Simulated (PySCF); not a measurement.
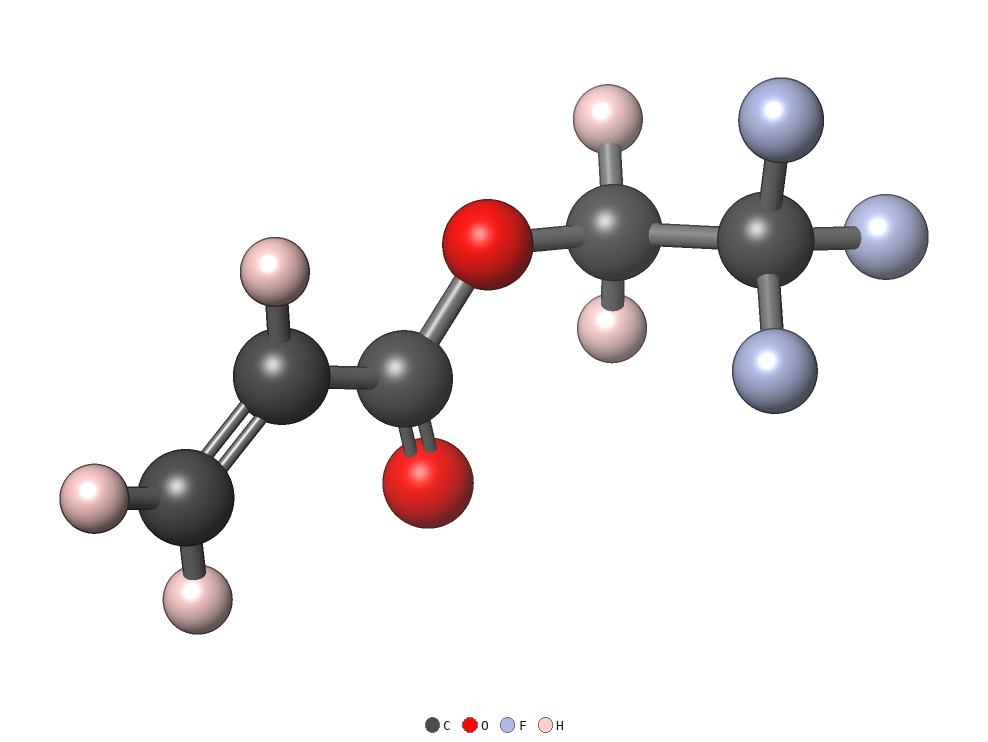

(Drawn from a calculation with PySCF.)

Which formula does it have?

C₅H₅F₃O₂, 15 atoms: 5 carbon, 5 hydrogen, 3 fluorine and 2 oxygen.

What is its SMILES?

C=CC(=O)OCC(F)(F)F

Name functional groups in it.

Among them: ester, alkene, C–F bond.

The PBE0-D3(BJ)/def2-SVP geometry optimisation behind this (15 atoms in its input) took 91 s of wall time on one thread of Arm Neoverse V1, with a peak memory of 0.65 GiB. The host was shared, so the time is rough.
